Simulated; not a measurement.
# The atoms of amorphous silicon

Amorphous silicon at 2.27 g/cm³. 114 atoms were held at 3500 K as a melt, then quenched to 700 K at 10 K/ps, with Tersoff's potential (1989), then annealed at 1200 K for 20 ps; the structure is a snapshot at 700 K. The frame is the periodic cell.

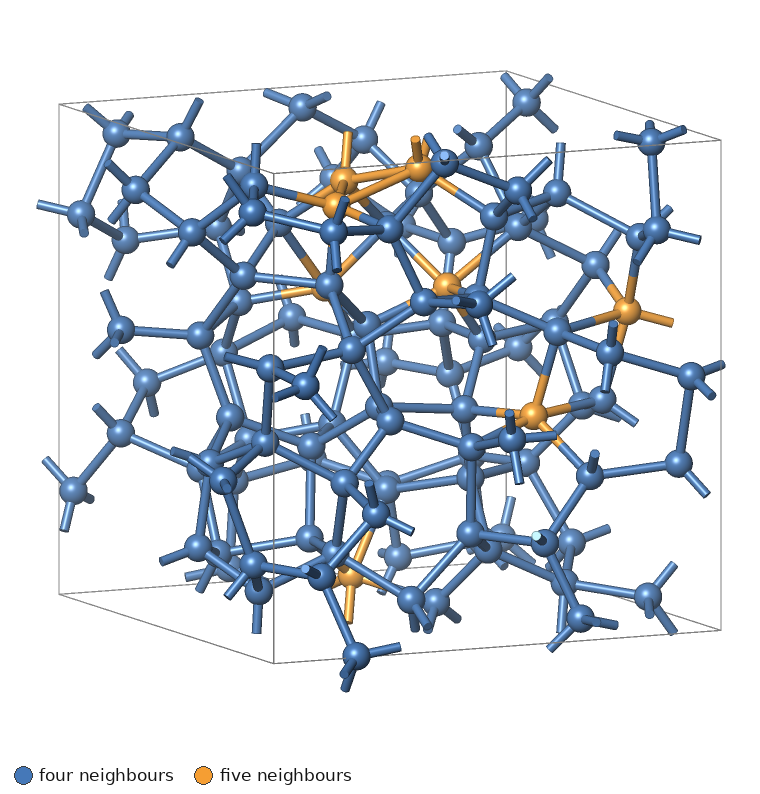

93 % of the atoms have four neighbours and 7 % five. Sticks that end in the air lead to the next copy of the cell.

Unless a measurement is named, the values are calculated.

Cost of the run (SCF, PBE, Si, 114 atoms, k-mesh 1×1×1, cutoff 420 eV): 14 s of wall time on 8 threads of Arm Neoverse V2, shared host.
